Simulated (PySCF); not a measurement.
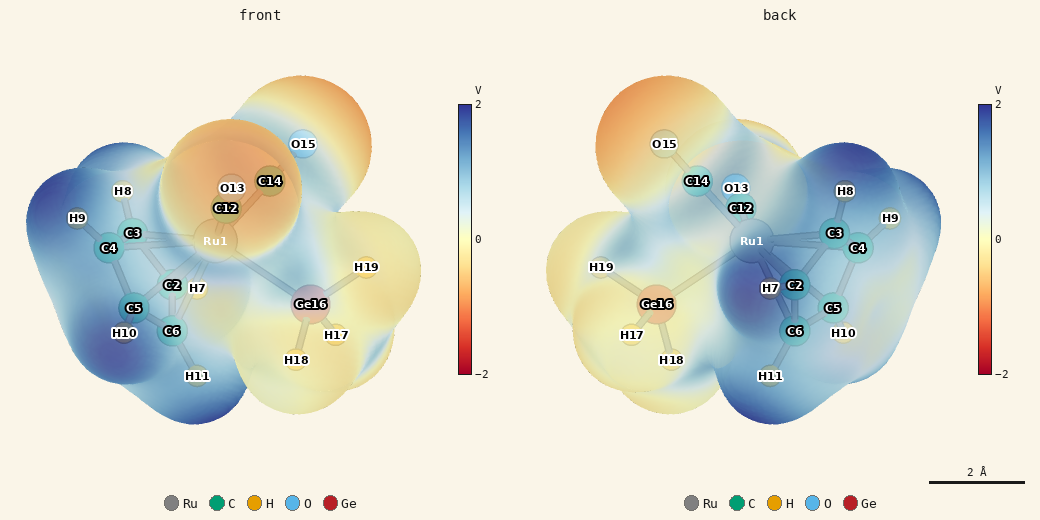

Figure. C7H8GeO2Ru (SMILES [O+]#[C-]->[Ru+]1234([GeH3])(<-[C-]#[O+])<-[cH]5[cH]->1[cH]->2[cH-]->3[cH]->45). The electrostatic potential painted on the density surface at 0.004 e/bohr³, seen from the front and from behind; the colour scale runs from red (negative) to blue (positive).

Geometry: PBE0-D3(BJ)/def2-SVP; core potentials replace the inner electrons of Ru.

The calculation used PBE0/def2-SVPD, SCF density, gas phase, scalar-relativistic core potentials on the heavy atoms (PySCF).

```xyz
19

Ru    0.1670    0.3637   -0.3782
C    -0.9628    0.4861    1.5602
C     0.0504    1.5016    1.5677
C     1.3137    0.8621    1.5020
C     1.0924   -0.5546    1.4539
C    -0.3123   -0.7797    1.5083
H    -2.0373    0.6501    1.6192
H    -0.1233    2.5751    1.6203
H     2.2835    1.3573    1.4964
H     1.8616   -1.3239    1.4180
H    -0.8041   -1.7515    1.5143
C     1.5323    0.2550   -1.6297
O     2.3996    0.1901   -2.3799
C    -0.8177    1.4602   -1.5032
O    -1.4379    2.1549   -2.1754
Ge   -0.8769   -1.5175   -1.5815
H    -2.3465   -1.7181   -1.1298
H    -0.1406   -2.8478   -1.2775
H    -0.9039   -1.3695   -3.1206
```

Question: Describe the electrostatic potential map.

Answer: The most negative region (about −0.9 V) lies over O13 and O15, the most positive (about +1.9 V) over the H atoms.

Question: What dipole moment does the calculation give?

Answer: Its dipole moment is 4.25 D.

Cost: the TDDFT PBE0/def2-SVPD run behind this (19 atoms in its input) took 9.3 min on one thread of Intel Xeon at 2.5 GHz, with a peak memory of 1.6 GiB. The host was shared, so the time is rough.
